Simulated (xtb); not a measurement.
## CH4AlBO: energy and gradient calculation

The run: energy and gradient calculation of CH4AlBO. Method and program: GFN-FF (xtb 6.7.1 later snapshot).

The geometry was optimised with GFN2-xTB.

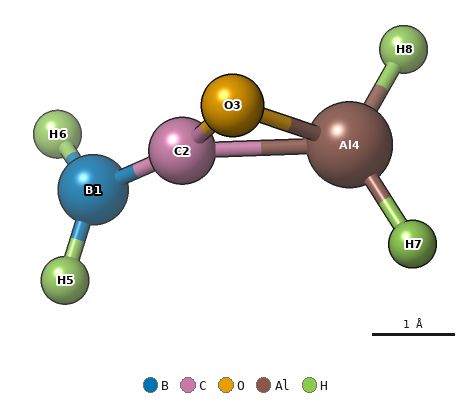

**Figure 1.** The structure (ball-and-stick view, seen at a tilt; atoms are numbered from 1 in the order of the input). Sticks mark near contacts.

### Input (struc.tmol)
```
$coord
      0.315225214849      3.195224520562     -0.215901209738  b
     -0.303376632047      0.777093176969      0.782611177253  c
     -1.145419695919     -0.869727551598      2.337213270937  o
     -0.078177969776     -2.965528310114     -0.180827892865  al
     -1.129224743031      4.206832709597     -1.542470051965  h
      2.344016284986      4.002855671705      0.098605909183  h
     -2.206311942284     -4.074155038387     -1.798112202104  h
      2.377521129175     -4.380838691152      0.413812226771  h
$end
```

### File xtb.inp
```
$chrg 0
$spin 0
$end
```

Machine: 1 thread of Arm Neoverse V2, 24 GiB of memory available, shared host.

Launched with:
```bash
xtb struc.tmol --gfnff --grad -I xtb.inp --parallel 1 > run.log 2> xtb.err
```

### Output
```
* xtb version 6.7.1
   ID    Z sym.   atoms
    1    5 b      1
    2    6 c      2
    3    8 o      3
    4   13 al     4
    5    1 h      5-8

           -------------------------------------------------
          |                Calculation Setup                |
           -------------------------------------------------

          program call               : xtb struc.tmol --gfnff --grad -I xtb.inp --parallel 1
          coordinate file            : struc.tmol
          omp threads                :                     1

          ==================== Thresholds ====================
          CN  :   150.00000
          rep :   500.00000
          disp:  2500.00000
          HB1 :   250.00000
          HB2 :   450.00000

          Pauling EN used:
          Z : 1  EN :  2.20
          Z : 5  EN :  2.04
          Z : 6  EN :  2.55
          Z : 8  EN :  3.44
          Z :13  EN :  1.61
          electric field strengths (au): 0.000

           -------------------------------------------------
          |           Force Field Initialization            |
           -------------------------------------------------

          distances ...
          ----------------------------------------
          generating topology and atomic info file ...
          pair mat ...
          computing topology distances matrix with Floyd-Warshall algo ...
          making topology EEQ charges ...
          #fragments for EEQ constrain: 1
          ----------------------------------------
          generating topology and atomic info file ...
          pair mat ...
          computing topology distances matrix with Floyd-Warshall algo ...
          making topology EEQ charges ...
          #fragments for EEQ constrain: 1
          rings ...
          # BATM   19
          # H in HB   4

  atom   neighbors  erfCN metchar sp-hybrid imet pi  qest     coordinates
    1  b       3    2.76   0.03         2    0    1  -0.040    0.315225    3.195225   -0.215901
    2  c       2    2.77   0.00         1    0    1   0.051   -0.303377    0.777093    0.782611
    3  o       2    1.92   0.00         2    0    1  -0.336   -1.145420   -0.869728    2.337213
    4  al      4    3.46   0.06         3    1    0   0.189   -0.078178   -2.965528   -0.180828
    5  h       1    0.96   0.01         0    0    0   0.054   -1.129225    4.206833   -1.542470
    6  h       1    0.96   0.01         0    0    0   0.054    2.344016    4.002856    0.098606
    7  h       1    0.97   0.01         0    0    0   0.014   -2.206312   -4.074155   -1.798112
    8  h       1    0.97   0.01         0    0    0   0.014    2.377521   -4.380839    0.413812

          #atoms :   8
          #bonds :   8
          #angl  :   11
          #tors  :   11
          #nmol  :   1
          #optfrag :   1
           -------------------------------------------------
          |                   G F N - F F                   |
          |          A general generic force-field          |
          |                  Version 1.0.3                  |
           -------------------------------------------------
          Number of HB bonds (bound hydrogen)     4
          Number of HB bonds (unbound hydrogen)   0
          Number of XB bonds                      0

 E+G (total)                   0 d,  0 h,  0 min,  0.000 sec
 distance/D3 list               ...        0 min,  0.000 sec (  1.077%)
 non bonded repulsion           ...        0 min,  0.000 sec ( 17.917%)
 dCN                            ...        0 min,  0.000 sec (  3.385%)
 EEQ energy and q               ...        0 min,  0.000 sec ( 15.394%)
 D3                             ...        0 min,  0.000 sec (  9.059%)
 EEQ gradient                   ...        0 min,  0.000 sec (  2.428%)
 bonds                          ...        0 min,  0.000 sec (  8.713%)
 bend and torsion               ...        0 min,  0.000 sec ( 13.956%)
 bonded ATM                     ...        0 min,  0.000 sec (  2.701%)
 HB/XB (incl list setup)        ...        0 min,  0.000 sec ( 15.737%)

         :::::::::::::::::::::::::::::::::::::::::::::::::::::
         ::                     SUMMARY                     ::
         :::::::::::::::::::::::::::::::::::::::::::::::::::::
         :: total energy              -1.008097944198 Eh    ::
         :: gradient norm              0.140180939544 Eh/a0 ::
         ::.................................................::
         :: bond energy               -0.993010741346 Eh    ::
         :: angle energy               0.004919267003 Eh    ::
         :: torsion energy             0.000655063052 Eh    ::
         :: repulsion energy           0.033716208234 Eh    ::
         :: electrostat energy        -0.052036964254 Eh    ::
         :: dispersion energy         -0.002606635451 Eh    ::
         :: HB energy                  0.000000000000 Eh    ::
         :: XB energy                  0.000000000000 Eh    ::
         :: bonded atm energy          0.000265858564 Eh    ::
         :: external energy            0.000000000000 Eh    ::
         :: add. restraining           0.000000000000 Eh    ::
         :: total charge               0.000000000000 e     ::
         :::::::::::::::::::::::::::::::::::::::::::::::::::::

           -------------------------------------------------
          |                Property Printout                |
           -------------------------------------------------

molecular dipole:
                 x           y           z       tot (Debye)
 q only:        0.446      -0.042      -0.943       2.653

           -------------------------------------------------
          | TOTAL ENERGY               -1.008097944198 Eh   |
          | GRADIENT NORM               0.140180939544 Eh/α |
           -------------------------------------------------
########################################################################
[WARNING] Runtime exception occurred
-1- gfnff_setup: Could not read topology file.
########################################################################

------------------------------------------------------------------------
------------------------------------------------------------------------
 total:
 *  cpu-time:     0 d,  0 h,  0 min,  0.002 sec
 * ratio c/w:     1.000 speedup
 SCF:
 *  cpu-time:     0 d,  0 h,  0 min,  0.000 sec
 * ratio c/w:     0.993 speedup
```

### Standard error
```
normal termination of xtb
```

### Results in brief

- outcome: converged
- total energy: −1.008098 hartree
- dispersion energy: −0.002607 hartree
- largest force: 5.510 eV/Å
- dipole moment: 2.65 D
- peak memory: 0.079 GiB
